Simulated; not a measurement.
Input

```
crystal:
  periodic: [false, false, false]
  atoms:
    - {symbol: Si, position_ang: [-0.750982, 0.436052, -1.278304]}
    - {symbol: H, position_ang: [-0.278486, -0.975097, -0.378372]}
    - {symbol: Cl, position_ang: [0.304117, -0.343045, -2.845470]}
    - {symbol: Cl, position_ang: [-2.681746, -0.186698, -1.032162]}
    - {symbol: Cl, position_ang: [-1.023159, 2.396525, -1.895446]}
    - {symbol: Si, position_ang: [0.611043, -1.011187, 1.097811]}
    - {symbol: C, position_ang: [0.315745, 0.919715, 0.437967]}
    - {symbol: F, position_ang: [1.420674, -0.571632, 2.399466]}
    - {symbol: F, position_ang: [1.689948, -1.902879, 0.359711]}
    - {symbol: F, position_ang: [-0.611256, -1.776606, 1.748559]}
    - {symbol: H, position_ang: [-0.669895, 0.610459, 0.798540]}
    - {symbol: H, position_ang: [1.063936, 0.518477, -0.252028]}
    - {symbol: H, position_ang: [0.610161, 1.885915, 0.839728]}
basis:
  gaussian: {orbitals: def2-TZVPP}
hamiltonian: {xc: pbe0, dispersion: d4}
output: {orbitals: {seedname: orbitals}}
```

Run with:

```sh
dft run in.yaml --threads 2 --pin off --events-out ev --progress --plain --max-ram 20480MiB --backend cuda --devices 0, --max-vram 18GiB
```

A transition-state structure; geometry: PBE0-D4/def2-TZVP.

Level of theory: RKS PBE0-D4/def2-TZVPP.

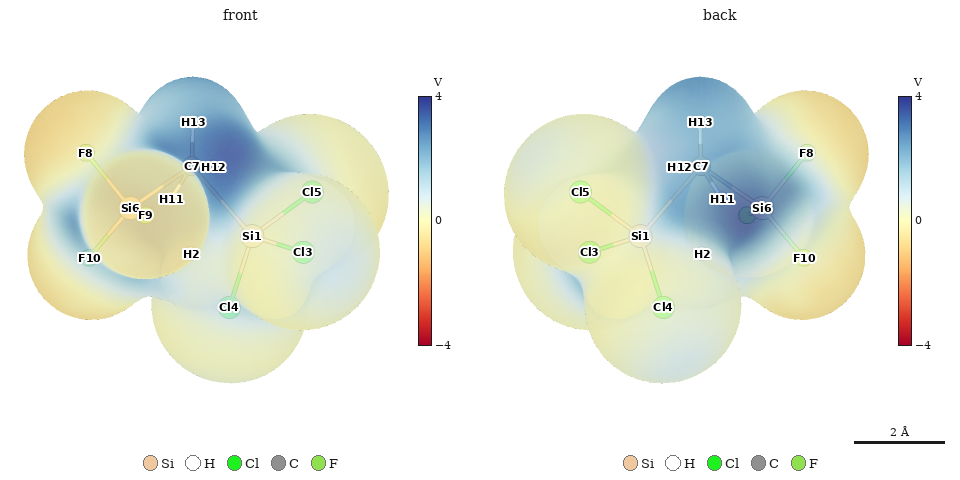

CH$_{3}$Cl$_{3}$F$_{3}$Si$_{2}$···H. The molecular electrostatic potential painted on the density surface at 0.004 e/bohr³, seen from the front and from behind; the colour scale runs from red (negative) to blue (positive).

Describe the electrostatic potential map.

The most negative region (about −0.7 V) lies over F8, the most positive (about +3.5 V) over H11 and H12. Cl3 shows a σ-hole: about +0.9 V at the tip opposite its bond, against about +0.2 V on its flanks. Cl4 shows a σ-hole: about +0.9 V at the tip opposite its bond, against about +0.2 V on its flanks. Cl5 shows a σ-hole: about +0.6 V at the tip opposite its bond, against about 0.0 V on its flanks.

A run of the PBE0-D4/def2-TZVPP calculation behind this (13 atoms in its input) took 14 s (wall time) on one NVIDIA H100 GPU, with 2 threads of AMD EPYC 7R13. The host and GPU were shared, so the time is rough. The program was a development build.
